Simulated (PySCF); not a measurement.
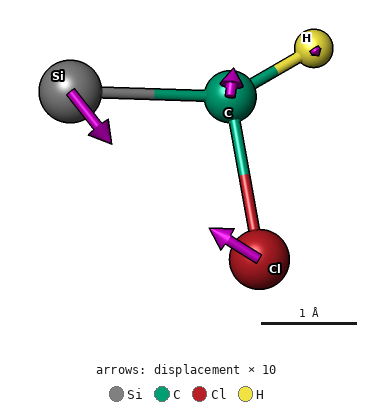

A relaxation of CHClSi. The starting structure is drawn; purple arrows show the displacements, magnified 10 times. The two geometries are superimposed by the best rigid fit.

A ball-and-stick model, seen at a tilt.

It is one of the separated reactants of a reaction.

All numbers below come from PySCF 2.14.0, RKS PBE0-D4/def2-TZVP, density fitting. 

Q: What happened in the run?

A: The largest move after the best rigid fit is that of the Si atom, 0.072 Å. By element the largest moves are Si 0.072 Å, Cl 0.064 Å, C 0.034 Å, H 0.010 Å. Among the contacts that change: C–Si 1.743 → 1.708 Å, C–H 1.100 → 1.079 Å, C–Cl 1.814 → 1.807 Å. Bond angles that change, for instance: Si–C–H 149.0° → 154.0°, Si–C–Cl 96.9° → 92.0°. Over 4 geometry steps the energy falls by 3.44 kJ/mol. The run took 28 s on 2 threads of Arm Neoverse V1 (shared host).
